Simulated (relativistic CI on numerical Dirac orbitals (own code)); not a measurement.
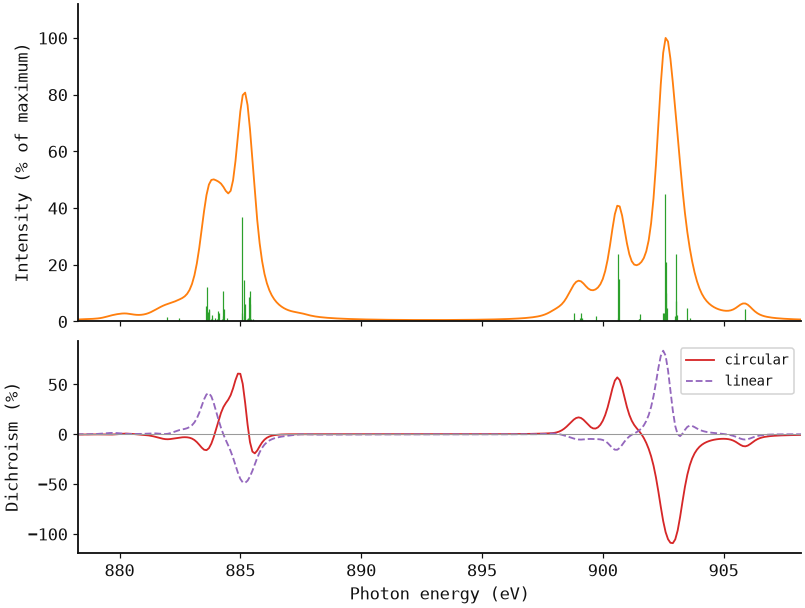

Computed core-level spectrum (absorption) of an ion of charge +3 in a field of D4h symmetry with B20 = 2,470, B40 = 2,310, B44 = −990, B60 = 540, B64 = −370 cm⁻¹ (Wybourne parameters). Sticks are the strongest transitions, on a scale of their own. Multiplet model: relativistic Dirac–Coulomb–Breit theory, one configuration a step, Slater integrals scaled by 0.9, 300 K, Voigt broadening (Lorentzian 0.6 eV, Gaussian 0.4 eV full widths), computed with a radial Dirac CI code. Dichroism is for the ground state at zero temperature, magnetised by a magnetic field of 10 T along z (linear: z less the mean of x and y).

> Which element and which edge or line is it?

M₄,₅ X-ray absorption of Ce³⁺ (cerium, Z = 58), initial configuration [Xe] 4f. The main maxima lie at 883.9 eV (50), 885.2 eV (81), 899.0 eV (14), 900.6 eV (41) and 902.6 eV (100), heights in % of the largest; the centroid is at 894.1 eV. The lower edge holds 0.45 of the intensity (branching ratio, edges parted at 893 eV), and the core spin-orbit splitting of the orbitals is 19.3 eV. The ground state has S = 0.50. The circular dichroism (Δm = −1 less Δm = +1) is largest at 902.9 eV, −109 % of the isotropic maximum; its integrals over the lower and upper edge are 0.021 and −0.075 of the sum over the three polarisations. The magnetised ground state has ⟨Lz⟩ = −2.16 and ⟨Sz⟩ = 0.25.

Caveat: free-ion energies, so absolute edge positions are off by a few eV from solids.
